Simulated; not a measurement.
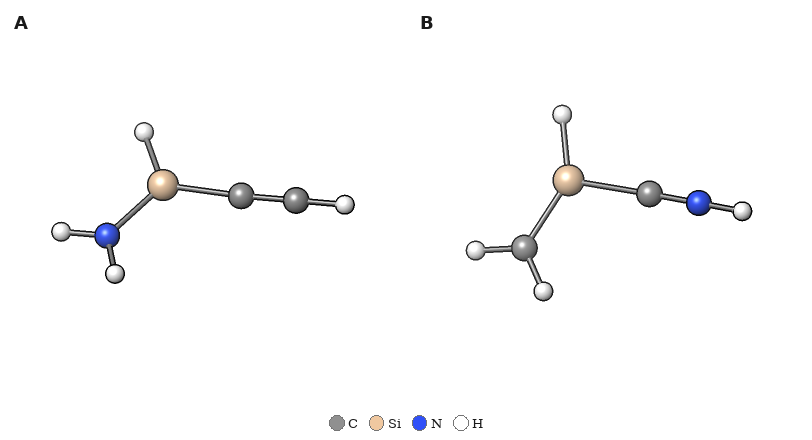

2 stationary structures of one formula. The species has charge +1 and is a spin singlet. Geometries: PBE0-D4/def2-TZVP. Electronic energies: PBE-D4/def2-TZVPP, without zero-point energy. No frequency run is at hand to confirm each as a minimum. Each is one conformer, not always the lowest.

**Which is lowest in energy, and by how much?**

A is lowest (Cs); B lies 1.145 eV above it (Cs).

Run times: of two timed runs behind this (PBE-D4/def2-TZVPP), the shorter took 3.5 s of wall time and the longer 3.6 s, on 2 threads of Intel Xeon Platinum 8259CL. Shared hosts; development build.
